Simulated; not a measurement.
The input:

```
crystal:
  lattice:
    - [4.3491506706, 0.0, 0.0]
    - [-2.1745753353, 3.7664749657, 0.0]
    - [0.0, 0.0, 28.0]
  atoms:
    - { symbol: Ga, position: [0.3333333333, 0.6666666667, 0.5125770143] }
    - { symbol: Sb, position: [0.6666666667, 0.3333333333, 0.4874229857] }
  periodic: [true, true, false]
basis:
  ecutwfc: 420
kpoints:
  mp_grid: { grid: [12, 12, 1] }
  band_path:
    path:
      - [0, 0, 0]
      - [0.5, 0, 0]
      - [0.3333333333333, 0.3333333333333, 0]
      - [0, 0, 0]
    npoints: 8
hamiltonian:
  xc: pbe
  dispersion: d3bj
scf:
  occupations: { method: gaussian, width: 0.01 }
output:
  forces: true
  stress: true
  eigenvalues: true
efield:
  axis: 3
  amplitude: 0.1
```

Launched with:
```bash
dft run input.yaml --threads 1 --pin off --max-ram 2560MiB --backend cpu --events-out ev --progress --plain --runs-dir out
```

Predict the main features of the band structure. The path is Γ–M–K–Γ.

A semiconductor. The gap along this path is 0.94 eV and direct: both edges lie at Γ. Two bands meet at the valence-band top at Γ: it is doubly degenerate (spin aside). The top valence band spans 1.2 eV and the lowest conduction band 1.7 eV. The direct gaps are 1.32 eV at K, 0.94 eV at Γ and 1.88 eV at M.

Spin-orbit coupling is left out, which matters for Sb.

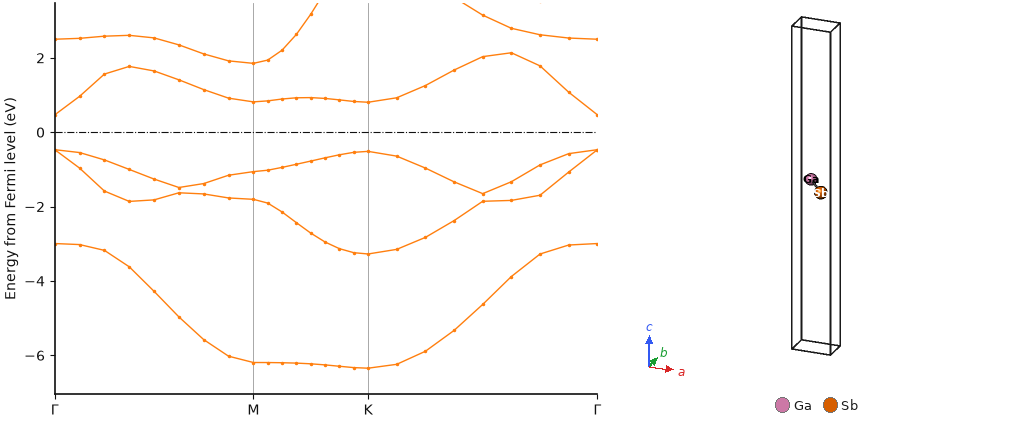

Band structure, beside the structure. Energies are counted from the Fermi level.

Run time: the PBE+D3(BJ) single point behind this (2 atoms in its input) took 24 s of wall time on one thread of AMD EPYC 7R43 (Zen 3), with a peak memory of 0.61 GiB. The host was shared, so the time is rough. The program was a development build.
